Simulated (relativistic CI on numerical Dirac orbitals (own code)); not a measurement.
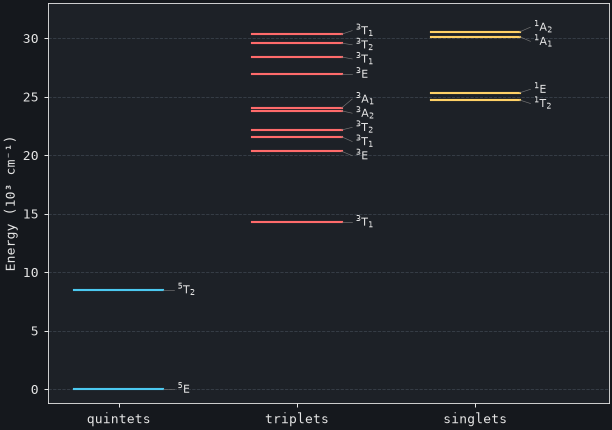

Terms of d⁴ with B = 880 and C = 4,030 cm⁻¹ in a field of Oh symmetry with 10Dq = 8,500 cm⁻¹. Parametric ligand-field model of a d shell (Racah B and C, crystal field, no spin-orbit coupling), computed by exact diagonalisation.

### Give the ground term and the d–d bands.

The ground term is ⁵E, high spin, with 1.0 electrons in the e pair. Lowest spin-allowed bands: ⁵T₂ at 8,500 cm⁻¹. Lowest spin-forbidden terms: ³T₁ at 14,300 cm⁻¹ and ³E at 20,300 cm⁻¹.
